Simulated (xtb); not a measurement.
# A workflow on BSiH5O (SMILES OB[SiH3])

Aim: a geometry optimisation (GFN2-xTB), then the harmonic vibrations, then the harmonic vibrations of BSiH5O. 

The results are computed with xtb 6.7.1.

1 further run of the same task is left out (it didn't finish).

## Step 1: The system as given

The species is BSiH5O (8 atoms), meant as a singlet with charge 0. As SMILES, `OB[SiH3]`. Geometry: relaxed at GFN2-xTB. This is one conformer, not always the lowest. The run starts from this shape.

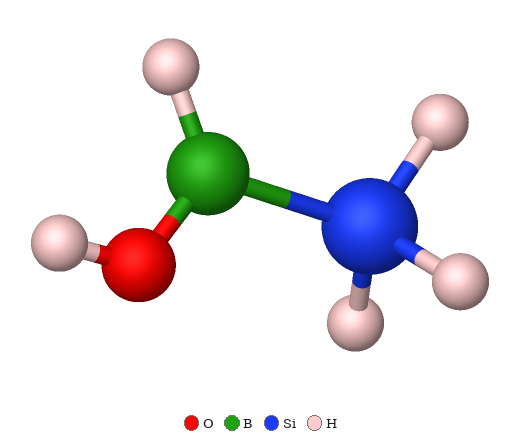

The structure, seen from a chosen angle (oxygen red, boron green, silicon blue, hydrogen pink).

## Step 2: A geometry optimisation at GFN2-xTB (ALPB nitromethane) (run 1)

The input, geom.xyz:

```xyz
8

O     -1.54212000     0.46824000    -0.73597000
B     -0.22237000     0.60097000    -0.59735000
Si     0.65663000    -0.61160000     0.68617000
H     -2.00761000     1.04248000    -1.34750000
H      0.35283000     1.42739000    -1.23112000
H      0.18770000    -0.44046000     2.07056000
H      2.11715000    -0.44822000     0.76391000
H      0.45779000    -2.03880000     0.39130000
```

The run is started by

```bash
$ xtb geom.xyz --alpb nitromethane -o vtight --gfn2 > geom.out 2> xtb.err
```

The program printed:

```text
* xtb version 6.7.1
   ID    Z sym.   atoms
    1    8 O      1
    2    5 B      2
    3   14 Si     3
    4    1 H      4-8

           -------------------------------------------------
          |                Calculation Setup                |
           -------------------------------------------------

          program call               : xtb geom.xyz --alpb nitromethane -o vtight --gfn2
          coordinate file            : geom.xyz
          omp threads                :                     1

           -------------------------------------------------
          |                 G F N 2 - x T B                 |
           -------------------------------------------------

      * Hamiltonian:
        H0-scaling (s, p, d)           1.850000    2.230000    2.230000
        zeta-weighting                 0.500000
      * Dispersion:
        s8                             2.700000
        a1                             0.520000
        a2                             5.000000
        s9                             5.000000
      * Repulsion:
        kExp                           1.500000    1.000000
        rExp                           1.000000
      * Coulomb:
        alpha                          2.000000
        third order                    shell-resolved
        anisotropic                    true
        a3                             3.000000
        a5                             4.000000
        cn-shift                       1.200000
        cn-exp                         4.000000
        max-rad                        5.000000

      * Solvation model:               ALPB
        Solvent                        nitromethane
        Parameter file                 internal GFN2-xTB/ALPB
        Dielectric constant                3.6562E+01
        Reference state                gsolv [1 M gas/solution]
        Free energy shift                  2.4163E-03 Eh       1.5162E+00 kcal/mol
        Temperature                        2.9815E+02 K
        Density                            1.1400E+00 kg/L
        Solvent mass                       6.1040E+01 g/mol
        Interaction kernel             P16
        Born radius scaling (c1)           1.7003E+00
        Born radii integrator          GBOBC
        Born offset                        0.0000E+00 a0       0.0000E+00 AA
        H-bond correction              true
        Ion screening                  false
        Surface tension                    1.0000E-05 Eh       1.5569E+01 dyn/cm
        Grid points                               230 per atom

          ...................................................
          :                      SETUP                      :
          :.................................................:
          :  # basis functions                  23          :
          :  # atomic orbitals                  22          :
          :  # shells                           12          :
          :  # electrons                        18          :
          :  max. iterations                   250          :
          :  Hamiltonian                  GFN2-xTB          :
          :  restarted?                      false          :
          :  GBSA solvation                   true          :
          :  PC potential                    false          :
          :  electronic temp.          300.0000000     K    :
          :  accuracy                    1.0000000          :
          :  -> integral cutoff          0.2500000E+02      :
          :  -> integral neglect         0.1000000E-07      :
          :  -> SCF convergence          0.1000000E-05 Eh   :
          :  -> wf. convergence          0.1000000E-03 e    :
          :  Broyden damping             0.4000000          :
          :  net charge                          0          :
          :  unpaired electrons                  0          :
          ...................................................

 iter      E             dE          RMSdq      gap      omega  full diag
   1     -9.5347786 -0.953478E+01  0.813E+00    4.01       0.0  T
   2     -9.6596400 -0.124861E+00  0.563E+00    3.32       1.0  T
   3     -9.6672797 -0.763971E-02  0.279E+00    3.58       1.0  T
[... 8 lines of this table left out ...]
  12     -9.6785967 -0.532090E-08  0.482E-04    3.59      73.3  T

   *** convergence criteria satisfied after 12 iterations ***

         #    Occupation            Energy/Eh            Energy/eV
      -------------------------------------------------------------
         1        2.0000           -0.7043520             -19.1664
       ...           ...                  ...                  ...
         3        2.0000           -0.5902367             -16.0612
         4        2.0000           -0.5320080             -14.4767
         5        2.0000           -0.4992545             -13.5854
[... 8 lines of this table left out ...]
        14                         -0.0832100              -2.2643
       ...                                ...                  ...
        22                          0.7190408              19.5661
      -------------------------------------------------------------
                  HL-Gap            0.1318327 Eh            3.5873 eV
             Fermi-level           -0.3031904 Eh           -8.2502 eV

[... 12 lines left out ...]
         :: total energy              -9.601370304525 Eh    ::
[... 46 lines left out ...]
          :   grad. convergence          0.2000000E-03 Eh/α :
[... 43 lines left out ...]
 * total energy  :    -9.6013876 Eh     change       -0.1730770E-04 Eh
[... 36 lines left out ...]
 * total energy  :    -9.6013901 Eh     change       -0.2934830E-05 Eh
[... 33 lines left out ...]
 * total energy  :    -9.6013912 Eh     change       -0.3096933E-06 Eh
[... 31 lines left out ...]
 * total energy  :    -9.6013916 Eh     change       -0.1748966E-06 Eh
[... 31 lines left out ...]
 * total energy  :    -9.6013922 Eh     change       -0.4050410E-06 Eh
[... 31 lines left out ...]
 * total energy  :    -9.6013932 Eh     change       -0.5339458E-06 Eh
[... 31 lines left out ...]
 * total energy  :    -9.6013946 Eh     change       -0.8026459E-06 Eh
[... 31 lines left out ...]
 * total energy  :    -9.6013968 Eh     change       -0.1172896E-05 Eh
[... 31 lines left out ...]
 * total energy  :    -9.6013999 Eh     change       -0.1712283E-05 Eh
[... 31 lines left out ...]
 * total energy  :    -9.6014045 Eh     change       -0.2525050E-05 Eh
[... 44 lines left out ...]
 * total energy  :    -9.6014108 Eh     change       -0.3247029E-05 Eh
[... 35 lines left out ...]
 * total energy  :    -9.6014175 Eh     change       -0.3429856E-05 Eh
[... 32 lines left out ...]
 * total energy  :    -9.6014246 Eh     change       -0.3291138E-05 Eh
[... 31 lines left out ...]
 * total energy  :    -9.6014322 Eh     change       -0.4133864E-05 Eh
[... 31 lines left out ...]
 * total energy  :    -9.6014416 Eh     change       -0.4758049E-05 Eh
[... 31 lines left out ...]
 * total energy  :    -9.6014525 Eh     change       -0.6105293E-05 Eh
[... 31 lines left out ...]
 * total energy  :    -9.6014651 Eh     change       -0.6372625E-05 Eh
[... 31 lines left out ...]
 * total energy  :    -9.6014784 Eh     change       -0.6779132E-05 Eh
[... 31 lines left out ...]
 * total energy  :    -9.6014927 Eh     change       -0.7262721E-05 Eh
[... 31 lines left out ...]
 * total energy  :    -9.6015079 Eh     change       -0.7722709E-05 Eh
[... 31 lines left out ...]
 * total energy  :    -9.6015239 Eh     change       -0.8118808E-05 Eh
[... 44 lines left out ...]
 * total energy  :    -9.6015410 Eh     change       -0.8685260E-05 Eh
[... 35 lines left out ...]
 * total energy  :    -9.6015620 Eh     change       -0.1153449E-04 Eh
[... 34 lines left out ...]
 * total energy  :    -9.6015817 Eh     change       -0.8591392E-05 Eh
[... 32 lines left out ...]
 * total energy  :    -9.6016023 Eh     change       -0.1158974E-04 Eh
[... 34 lines left out ...]
 * total energy  :    -9.5961763 Eh     change        0.5442604E-02 Eh
[... 33 lines left out ...]
 * total energy  :    -9.6017139 Eh     change       -0.4925027E-03 Eh
[... 35 lines left out ...]
 * total energy  :    -9.6017842 Eh     change       -0.7964038E-05 Eh
[... 34 lines left out ...]
 * total energy  :    -9.6017936 Eh     change       -0.3803780E-05 Eh
[... 35 lines left out ...]
 * total energy  :    -9.6018084 Eh     change       -0.7807204E-05 Eh
[... 34 lines left out ...]
 * total energy  :    -9.6018197 Eh     change       -0.4385948E-05 Eh
[... 34 lines left out ...]
 * total energy  :    -9.6018242 Eh     change       -0.2348016E-05 Eh
[... 35 lines left out ...]
 * total energy  :    -9.6018352 Eh     change       -0.7073495E-05 Eh
[... 46 lines left out ...]
 * total energy  :    -9.6018422 Eh     change       -0.4088657E-05 Eh
[... 35 lines left out ...]
 * total energy  :    -9.6018443 Eh     change       -0.2636572E-05 Eh
[... 32 lines left out ...]
 * total energy  :    -9.6018446 Eh     change       -0.1033937E-06 Eh
[... 20 lines left out ...]
   *** GEOMETRY OPTIMIZATION CONVERGED AFTER 73 ITERATIONS ***
[... 18 lines left out ...]
 final structure:
[... 50 lines left out ...]
          :  -> SCF convergence          0.1000000E-05 Eh   :
[... 11 lines left out ...]
   *** convergence criteria satisfied after 3 iterations ***
[... 16 lines left out ...]
 SCC (total)                   0 d,  0 h,  0 min,  0.001 sec
 SCC setup                      ...        0 min,  0.000 sec (  5.168%)
 Dispersion                     ...        0 min,  0.000 sec (  0.753%)
 classical contributions        ...        0 min,  0.000 sec (  0.280%)
 integral evaluation            ...        0 min,  0.000 sec ( 21.486%)
 iterations                     ...        0 min,  0.000 sec ( 16.844%)
 molecular gradient             ...        0 min,  0.001 sec ( 52.098%)
 printout                       ...        0 min,  0.000 sec (  3.026%)

         :::::::::::::::::::::::::::::::::::::::::::::::::::::
         ::                     SUMMARY                     ::
         :::::::::::::::::::::::::::::::::::::::::::::::::::::
         :: total energy              -9.601844645948 Eh    ::
         :: total w/o Gsasa/hb        -9.599108075165 Eh    ::
         :: gradient norm              0.000039973302 Eh/a0 ::
         :: HOMO-LUMO gap              3.681862681840 eV    ::
         ::.................................................::
         :: SCC energy                -9.678577363576 Eh    ::
         :: -> isotropic ES            0.047612301232 Eh    ::
         :: -> anisotropic ES          0.005419437079 Eh    ::
         :: -> anisotropic XC          0.001236894527 Eh    ::
         :: -> dispersion             -0.003474826742 Eh    ::
         :: -> Gsolv                  -0.004180787033 Eh    ::
         ::    -> Gelec               -0.001444216251 Eh    ::
         ::    -> Gsasa               -0.004185817001 Eh    ::
         ::    -> Ghb                 -0.000967024901 Eh    ::
         ::    -> Gshift               0.002416271120 Eh    ::
         :: repulsion energy           0.076732717628 Eh    ::
         :: add. restraining           0.000000000000 Eh    ::
         :: total charge               0.000000000000 e     ::
         :::::::::::::::::::::::::::::::::::::::::::::::::::::

           -------------------------------------------------
          |                Property Printout                |
           -------------------------------------------------

    * Orbital Energies and Occupations

         #    Occupation            Energy/Eh            Energy/eV
      -------------------------------------------------------------
         1        2.0000           -0.7039330             -19.1550
         2        2.0000           -0.6930703             -18.8594
         3        2.0000           -0.5906922             -16.0736
[... 16 lines of this table left out ...]
        20                          0.5957865              16.2122
       ...                                ...                  ...
        22                          0.7358781              20.0243
      -------------------------------------------------------------
                  HL-Gap            0.1353060 Eh            3.6819 eV
             Fermi-level           -0.3013770 Eh           -8.2009 eV

     #   Z          covCN         q      C6AA      α(0)
     1   8 O        1.595    -0.435    21.574     6.268
     2   5 B        2.655     0.265    17.683     7.083
     3  14 Si       3.683     0.379   100.307    19.187
[... 4 lines of this table left out ...]
     8   1 H        0.916    -0.123     6.465     3.977

 Mol. C6AA /au·bohr⁶  :        892.689559
 Mol. C8AA /au·bohr⁸  :      28846.320702
 Mol. α(0) /au        :         50.158128

Wiberg/Mayer (AO) data.
largest (>0.10) Wiberg bond orders for each atom

 ---------------------------------------------------------------------------
     #   Z sym  total        # sym  WBO       # sym  WBO       # sym  WBO
 ---------------------------------------------------------------------------
     1   8 O    2.249 --     2 B    1.373     4 H    0.871
     2   5 B    3.318 --     1 O    1.373     5 H    0.965     3 Si   0.874
     3  14 Si   3.577 --     8 H    0.904     6 H    0.898     7 H    0.898
                             2 B    0.874
     4   1 H    0.899 --     1 O    0.871
     5   1 H    0.979 --     2 B    0.965
     6   1 H    0.983 --     3 Si   0.898
     7   1 H    0.984 --     3 Si   0.898
     8   1 H    0.985 --     3 Si   0.904
 ---------------------------------------------------------------------------

Topologies differ in total number of bonds
Writing topology from bond orders to xtbtopo.mol

molecular dipole:
                 x           y           z       tot (Debye)
 q only:       -0.370       0.411      -0.432
   full:       -0.737       0.766      -0.847       3.454
molecular quadrupole (traceless):
                xx          xy          yy          xz          yz          zz
 q only:        0.687      -1.569      -1.750       1.345      -1.003       1.064
  q+dip:        0.338      -1.723      -1.224       1.190      -1.311       0.886
   full:        0.719      -2.161      -2.187       0.836      -1.188       1.468

           -------------------------------------------------
          |                Geometry Summary                 |
           -------------------------------------------------

      molecular mass/u    :       59.9356354
   center of mass at/Å    :       -0.0910787      -0.1070700      -0.0500904
  moments of inertia/u·Å² :        0.1404111E+02   0.1072526E+03   0.1158475E+03
rotational constants/cm⁻¹ :        0.1200591E+01   0.1571769E+00   0.1455157E+00

 * 7 selected distances

     #   Z          #   Z                                           value/Å
     1   8 O        2   5 B                                       1.3313838
     2   5 B        3  14 Si                                      1.9714063 (max)
     1   8 O        4   1 H                                       0.9612972 (min)
     2   5 B        5   1 H                                       1.1905855
     3  14 Si       6   1 H                                       1.4751188
     3  14 Si       7   1 H                                       1.4751946
     3  14 Si       8   1 H                                       1.4709291

 * 5 distinct bonds (by element types)

   Z      Z             #   av. dist./Å        max./Å        min./Å
   1 H    5 B           1     1.1905855     1.1905855     1.1905855
   1 H    8 O           1     0.9612972     0.9612972     0.9612972
   5 B    8 O           1     1.3313838     1.3313838     1.3313838
   1 H   14 Si          3     1.4737475     1.4751946     1.4709291
   5 B   14 Si          1     1.9714063     1.9714063     1.9714063

optimized geometry written to: xtbopt.xyz

           -------------------------------------------------
          | TOTAL ENERGY               -9.601844645948 Eh   |
          | GRADIENT NORM               0.000039973302 Eh/α |
          | HOMO-LUMO GAP               3.681862681840 eV   |
           -------------------------------------------------

------------------------------------------------------------------------
------------------------------------------------------------------------
 total:
 * wall-time:     0 d,  0 h,  0 min,  0.129 sec
 *  cpu-time:     0 d,  0 h,  0 min,  0.128 sec
 * ratio c/w:     1.000 speedup
 SCF:
 * wall-time:     0 d,  0 h,  0 min,  0.003 sec
 *  cpu-time:     0 d,  0 h,  0 min,  0.003 sec
 * ratio c/w:     1.000 speedup
 ANC optimizer:
 * wall-time:     0 d,  0 h,  0 min,  0.121 sec
 *  cpu-time:     0 d,  0 h,  0 min,  0.121 sec
 * ratio c/w:     1.000 speedup
```

Standard error:

```text
normal termination of xtb
```

It also wrote xtbopt.xyz:

```text
8
 energy: -9.601844645948 gnorm: 0.000039973302 xtb: 6.7.1
O           -1.30802064084378        0.20504204733190       -1.19338061712175
B           -0.31091325876437        0.68177417860244       -0.45102912136594
Si           0.63514573252334       -0.59734634546748        0.71312937123656
H           -1.78929278210169        0.80177906453571       -1.77335834754235
H           -0.02584595519886        1.83617460701323       -0.51094537971798
H            0.60922606410584       -0.22885139402592        2.14124520706721
H            2.07196004712926       -0.72496959024420        0.40413793636005
H            0.11774079315018       -1.97360256774568        0.67020095108420
```

Run time: 0.15 s. Hardware: 1 thread of Intel Xeon 6975P-C (Granite Rapids), shared host.

The path in brief:

| step | energy from the first frame kept (eV) |
| --- | --- |
| 0 | 0.0000 |
| 3 | -0.0005 |
| 6 | -0.0006 |
| 9 | -0.0006 |
| 12 | -0.0006 |
| 15 | -0.0007 |
| 18 | -0.0009 |
| 21 | -0.0011 |
| 24 | -0.0014 |
| 27 | -0.0017 |
| 30 | -0.0021 |
| 33 | -0.0026 |
| 36 | -0.0031 |
| 39 | -0.0037 |
| 42 | -0.0044 |
| 45 | -0.0052 |
| 48 | -0.0060 |
| 51 | 0.1413 |
| 54 | -0.0110 |
| 57 | -0.0115 |
| 60 | -0.0121 |
| 63 | -0.0124 |
| 66 | -0.0127 |
| 69 | -0.0129 |
| 72 | -0.0129 |

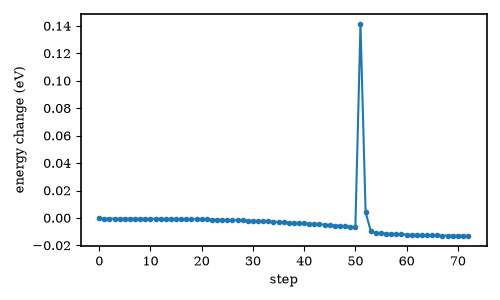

Energy along the run.

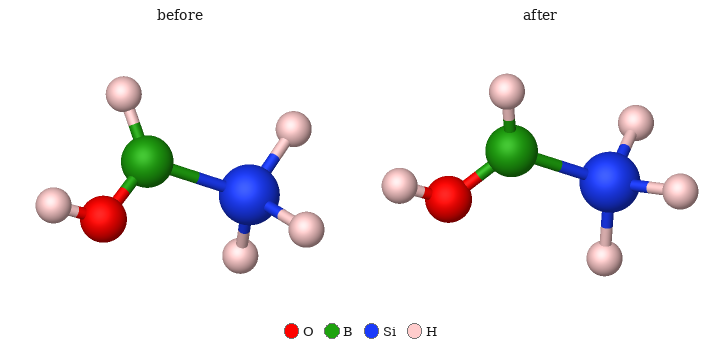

Before and after, at one scale.

After the run. Bond lengths: O1–B2 1.331 Å, B2–Si3 1.971 Å, O1–H4 0.961 Å, B2–H5 1.191 Å, Si3–H6 1.475 Å, Si3–H7 1.475 Å, Si3–H8 1.471 Å. Angles: O1–B2–Si3 117.2°, O1–B2–H5 119.9°, Si3–B2–H5 123.0°, B2–O1–H4 119.3°, B2–Si3–H6 113.7°, B2–Si3–H7 113.6°, B2–Si3–H8 114.9°, H6–Si3–H7 104.0°, H6–Si3–H8 104.8°, H7–Si3–H8 104.8°.

[end of part 1 of 2]
